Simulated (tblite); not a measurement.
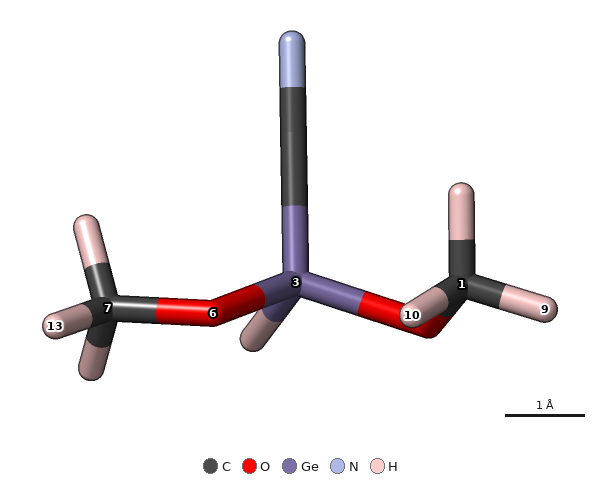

**Figure 1.** The input geometry (stick view, seen at a tilt; atoms are numbered from 1 in the order of the input). Sticks mark near contacts.

## Geometry relaxation of C3H7GeNO2

- system: C3H7GeNO2, SMILES C[O][GeH]([C]#N)[O]C
- method: GFN2-xTB geometry optimisation, gas phase (tblite 0.8.0)

### Input
```
{"job": {"xc": "GFN2-xTB", "basis": "xTB", "kind": "relax"}, "charge": 0, "multiplicity": 1}
C      2.335900    -0.394800     0.447500
O      1.699700    -0.257800    -0.813200
Ge     0.005800     0.241100    -0.525600
C     -0.052900     2.023800     0.136800
N     -0.083000     3.095300     0.564800
O     -0.807000    -0.877400     0.631800
C     -2.189000    -0.702900     0.507100
H      2.338100     0.578700     1.004400
H      3.389300    -0.690100     0.287900
H      1.843500    -1.192300     1.059500
H     -0.751800     0.209300    -1.890100
H     -2.495900     0.331500     0.764800
H     -2.698700    -1.381700     1.240600
H     -2.534600    -0.983100    -0.511400
```

The first line tells a small driver script what to run in tblite; the rest is the geometry in Å.

Machine: 1 CPU thread, shared host.

Run as:
```bash
OMP_NUM_THREADS=1 python <driver script> task.json out
```

### Output
```
step      E/eV     max force
  0    -623.78228    2.018
  1    -623.81510    5.304
  2    -623.93669    1.081
  3    -623.96406    0.476
  4    -623.98169    0.350
  5    -624.00431    0.484
  6    -624.02741    0.481
  7    -624.05105    0.386
  8    -624.07165    0.424
  9    -624.09495    0.517
 10    -624.11422    0.510
 11    -624.12774    0.332
 12    -624.13940    0.289
 13    -624.15264    0.375
 14    -624.16836    0.514
 15    -624.18388    0.444
 16    -624.19333    0.193
 17    -624.19769    0.181
 18    -624.20118    0.224
 19    -624.20591    0.323
 20    -624.21149    0.311
 21    -624.21618    0.188
 22    -624.21888    0.112
 23    -624.22052    0.125
 24    -624.22205    0.147
 25    -624.22343    0.117
 26    -624.22426    0.059
 27    -624.22469    0.062
 28    -624.22507    0.057
 29    -624.22557    0.071
 30    -624.22627    0.077
 31    -624.22720    0.085
 32    -624.22824    0.093
 33    -624.22913    0.075
 34    -624.22967    0.065
 35    -624.22997    0.048
 36    -624.23019    0.039
 37    -624.23019    0.039
 38    -624.23028    0.033
 39    -624.23044    0.129
 40    -624.23052    0.144
 41    -624.23070    0.058
 42    -624.23102    0.064
 43    -624.23131    0.113
 44    -624.23154    0.100
 45    -624.23174    0.055
 46    -624.23198    0.081
 47    -624.23228    0.120
 48    -624.23263    0.110
 49    -624.23299    0.055
 50    -624.23339    0.054
 51    -624.23393    0.113
 52    -624.23473    0.180
 53    -624.23571    0.195
 54    -624.23660    0.129
 55    -624.23728    0.066
 56    -624.23780    0.064
 57    -624.23829    0.089
 58    -624.23873    0.068
 59    -624.23905    0.041
 60    -624.23930    0.046
 61    -624.23954    0.055
 62    -624.23977    0.095
 63    -624.23997    0.038
 64    -624.24012    0.037
 65    -624.24027    0.038
 66    -624.24053    0.083
 67    -624.24085    0.106
 68    -624.24119    0.087
 69    -624.24143    0.052
 70    -624.24164    0.042
 71    -624.24187    0.062
 72    -624.24211    0.093
 73    -624.24232    0.077
 74    -624.24245    0.037
 75    -624.24255    0.033
 76    -624.24267    0.045
 77    -624.24277    0.040
 78    -624.24286    0.023
 79    -624.24292    0.019
 80    -624.24298    0.027
 81    -624.24304    0.031
 82    -624.24310    0.024
 83    -624.24314    0.016
 84    -624.24317    0.016
 85    -624.24320    0.019
 86    -624.24323    0.020
 87    -624.24327    0.017
 88    -624.24331    0.019
 89    -624.24334    0.018
 90    -624.24337    0.013
 91    -624.24339    0.014
 92    -624.24341    0.010
 93    -624.24342    0.007
 94    -624.24342    0.008
 95    -624.24343    0.012
 96    -624.24345    0.014
 97    -624.24346    0.013
 98    -624.24348    0.011
 99    -624.24350    0.017
100    -624.24355    0.028
101    -624.24360    0.035
102    -624.24366    0.029
103    -624.24369    0.016
104    -624.24372    0.023
105    -624.24375    0.031
106    -624.24379    0.029
107    -624.24382    0.016
108    -624.24383    0.005
109    -624.24383    0.004
110    -624.24383    0.004
111    -624.24383    0.002
```

### Trajectory as extended XYZ (Å, eV, eV/Å), 8 of the 12 frames kept, from step=0 to step=111
```
14
Properties=species:S:1:pos:R:3:forces:R:3 step=0 energy=-623.78228
C     2.3359   -0.3948    0.4475    0.6400  -0.1610   0.7000
O     1.6997   -0.2578   -0.8132   -0.7270   0.2060   0.6160
Ge    0.0058    0.2411   -0.5256    0.1460  -0.9530  -1.3760
C    -0.0529    2.0238    0.1368   -0.0100   1.7880   0.9360
N    -0.0830    3.0953    0.5648    0.0130  -1.2170  -0.5410
O    -0.8070   -0.8774    0.6318    0.5440   0.5550  -0.4780
C    -2.1890   -0.7029    0.5071   -1.2930  -0.5250   0.6060
H     2.3381    0.5787    1.0044   -0.0190  -0.7220  -0.2270
H     3.3893   -0.6901    0.2879   -0.4380   0.1140  -0.1130
H     1.8435   -1.1923    1.0595    0.3330   0.6330  -0.2990
H    -0.7518    0.2093   -1.8901    0.3190  -0.0130   0.4660
H    -2.4959    0.3315    0.7648    0.0150  -0.4140  -0.3020
H    -2.6987   -1.3817    1.2406    0.4880   0.4070  -0.5170
H    -2.5346   -0.9831   -0.5114   -0.0110   0.3000   0.5280
14
Properties=species:S:1:pos:R:3:forces:R:3 step=20 energy=-624.21149
C     2.4320   -0.4340    0.5222   -0.0490   0.0060  -0.0820
O     1.6251   -0.2672   -0.6389   -0.0750   0.0890   0.0910
Ge    0.0009    0.3341   -0.6986   -0.0220  -0.2950   0.0960
C    -0.0923    2.1261    0.0433    0.0270   0.0670   0.1490
N    -0.1071    3.1242    0.6022   -0.0350   0.0180  -0.0990
O    -0.9434   -0.7089    0.3699    0.0100   0.0810  -0.1100
C    -2.3487   -0.7296    0.5592    0.1420   0.0030  -0.0270
H     2.5121    0.4946    1.0926    0.0030  -0.0130  -0.0250
H     3.4210   -0.7270    0.1687    0.0010  -0.0120   0.0100
H     2.0281   -1.2134    1.1705   -0.0070   0.0030  -0.0260
H    -0.4017    0.2535   -2.1415    0.0720   0.0330  -0.0280
H    -2.7220    0.2470    0.8720   -0.0250  -0.0140   0.0280
H    -2.5445   -1.4662    1.3383   -0.0090   0.0190   0.0350
H    -2.8602   -1.0336   -0.3550   -0.0320   0.0150  -0.0140
14
Properties=species:S:1:pos:R:3:forces:R:3 step=30 energy=-624.22627
C     2.4370   -0.4385    0.5203    0.0270  -0.0200  -0.0020
O     1.6167   -0.2515   -0.6211    0.0050   0.0040   0.0070
Ge   -0.0022    0.3298   -0.6890   -0.0320  -0.0430   0.0550
C    -0.1029    2.1200    0.0709   -0.0200   0.0120  -0.0240
N    -0.1329    3.1580    0.5494   -0.0210   0.0330   0.0040
O    -0.9694   -0.7253    0.3277   -0.0080   0.0170  -0.0300
C    -2.3658   -0.7367    0.5675    0.0510  -0.0140  -0.0080
H     2.5378    0.4864    1.0929   -0.0050  -0.0260   0.0190
H     3.4181   -0.7412    0.1541    0.0260  -0.0110  -0.0150
H     2.0353   -1.2219    1.1642   -0.0110   0.0150   0.0280
H    -0.2957    0.2922   -2.1576   -0.0290   0.0200  -0.0270
H    -2.7317    0.2387    0.9000    0.0400  -0.0460  -0.0340
H    -2.5369   -1.4714    1.3572   -0.0050   0.0290  -0.0360
H    -2.9080   -1.0390   -0.3317   -0.0180   0.0300   0.0610
14
Properties=species:S:1:pos:R:3:forces:R:3 step=50 energy=-624.23339
C     2.4493   -0.4577    0.5286   -0.0240   0.0000  -0.0040
O     1.6396   -0.2208   -0.6128   -0.0290   0.0150   0.0040
Ge    0.0085    0.3308   -0.6953   -0.0280   0.0230   0.0260
C    -0.1579    2.1236    0.0563   -0.0020   0.0290   0.0050
N    -0.2329    3.1677    0.5172   -0.0190  -0.0250  -0.0150
O    -0.9574   -0.7484    0.2966   -0.0250   0.0040  -0.0210
C    -2.3463   -0.7289    0.5727   -0.0080  -0.0050   0.0010
H     2.5782    0.4500    1.1227    0.0100   0.0080  -0.0270
H     3.4206   -0.7864    0.1553   -0.0250  -0.0130   0.0290
H     2.0143   -1.2318    1.1623    0.0190  -0.0300  -0.0100
H    -0.2838    0.3233   -2.1701    0.0210  -0.0210   0.0320
H    -2.6841    0.2507    0.9181    0.0530   0.0100  -0.0070
H    -2.5217   -1.4623    1.3612    0.0340  -0.0010   0.0010
H    -2.9272   -1.0103   -0.3078    0.0230   0.0060  -0.0130
14
Properties=species:S:1:pos:R:3:forces:R:3 step=60 energy=-624.23930
C     2.4410   -0.4848    0.5309   -0.0140   0.0000  -0.0050
O     1.6664   -0.1672   -0.6143    0.0080   0.0010  -0.0260
Ge    0.0255    0.3445   -0.7035   -0.0140   0.0000  -0.0030
C    -0.2454    2.1299    0.0373   -0.0100   0.0260   0.0160
N    -0.4159    3.1573    0.5105    0.0050  -0.0300  -0.0350
O    -0.9108   -0.7577    0.2898   -0.0140   0.0180  -0.0240
C    -2.2948   -0.7001    0.5810   -0.0100  -0.0130   0.0110
H     2.6117    0.4019    1.1447    0.0190  -0.0180   0.0220
H     3.3974   -0.8639    0.1682   -0.0110   0.0070  -0.0030
H     1.9500   -1.2516    1.1312    0.0120  -0.0010   0.0340
H    -0.2587    0.2942   -2.1759    0.0100   0.0290  -0.0060
H    -2.5949    0.2854    0.9436    0.0250   0.0040   0.0010
H    -2.4805   -1.4396    1.3597   -0.0050  -0.0190   0.0250
H    -2.8914   -0.9487   -0.2984    0.0000  -0.0030  -0.0060
14
Properties=species:S:1:pos:R:3:forces:R:3 step=80 energy=-624.24298
C     2.4361   -0.5086    0.5411   -0.0040   0.0010   0.0100
O     1.6822   -0.1300   -0.5994    0.0020   0.0030   0.0040
Ge    0.0363    0.3617   -0.7152   -0.0090  -0.0200  -0.0150
C    -0.3088    2.1359    0.0190    0.0050   0.0110   0.0110
N    -0.5334    3.1690    0.4548    0.0010   0.0030   0.0040
O    -0.9038   -0.7773    0.2315    0.0050   0.0150  -0.0070
C    -2.2699   -0.6969    0.5943    0.0070   0.0000  -0.0010
H     2.6532    0.3550    1.1727    0.0040   0.0110   0.0010
H     3.3732   -0.9282    0.1727   -0.0120  -0.0020  -0.0070
H     1.9098   -1.2592    1.1322   -0.0040  -0.0100   0.0000
H    -0.2027    0.3506   -2.1965    0.0060  -0.0070  -0.0100
H    -2.5276    0.2923    0.9787   -0.0060  -0.0050   0.0050
H    -2.4317   -1.4401    1.3759    0.0020   0.0010   0.0020
H    -2.9136   -0.9247   -0.2572    0.0030  -0.0030   0.0030
14
Properties=species:S:1:pos:R:3:forces:R:3 step=90 energy=-624.24337
C     2.4317   -0.5094    0.5437    0.0000  -0.0010   0.0010
O     1.6816   -0.1231   -0.5967   -0.0020  -0.0030   0.0040
Ge    0.0361    0.3672   -0.7235    0.0030  -0.0090  -0.0040
C    -0.3090    2.1409    0.0146   -0.0030  -0.0060  -0.0070
N    -0.5362    3.1706    0.4570    0.0030   0.0110   0.0060
O    -0.9051   -0.7707    0.2219   -0.0020   0.0120  -0.0050
C    -2.2683   -0.6983    0.5971    0.0040  -0.0010  -0.0010
H     2.6571    0.3520    1.1758   -0.0030  -0.0010  -0.0020
H     3.3643   -0.9367    0.1727   -0.0020  -0.0010   0.0010
H     1.9005   -1.2579    1.1337   -0.0070   0.0060  -0.0030
H    -0.1875    0.3493   -2.2080   -0.0030   0.0040   0.0080
H    -2.5304    0.2881    0.9864    0.0100  -0.0060   0.0000
H    -2.4172   -1.4441    1.3790   -0.0050   0.0020  -0.0030
H    -2.9184   -0.9284   -0.2490    0.0060  -0.0070   0.0050
14
Properties=species:S:1:pos:R:3:forces:R:3 step=111 energy=-624.24383
C     2.4110   -0.5099    0.5469   -0.0010   0.0000  -0.0010
O     1.6836   -0.1126   -0.6047    0.0000   0.0000   0.0000
Ge    0.0379    0.3779   -0.7355    0.0010   0.0010   0.0020
C    -0.3052    2.1496    0.0087    0.0010  -0.0020  -0.0010
N    -0.5228    3.1789    0.4570   -0.0010   0.0020   0.0010
O    -0.8920   -0.7667    0.2109   -0.0010   0.0010   0.0000
C    -2.2512   -0.7078    0.6006    0.0000   0.0000  -0.0010
H     2.6511    0.3512    1.1739    0.0020  -0.0010  -0.0010
H     3.3360   -0.9649    0.1905   -0.0010  -0.0010   0.0000
H     1.8525   -1.2383    1.1366    0.0010   0.0010   0.0010
H    -0.1909    0.3660   -2.2187   -0.0010   0.0000   0.0000
H    -2.5180    0.2765    0.9910   -0.0010  -0.0010   0.0000
H    -2.3853   -1.4534    1.3854    0.0000   0.0010  -0.0010
H    -2.9075   -0.9469   -0.2380    0.0010  -0.0010   0.0000
```

### Summary

```tsv
quantity	value
outcome	converged
total energy	−624.2438 eV
peak memory	0.2 GiB
```

Timing: the GFN2-xTB geometry optimisation behind this (14 atoms in its input) took 0.49 s of wall time on one thread of Arm Neoverse V2. The machine was shared with other jobs, which can slow a run.
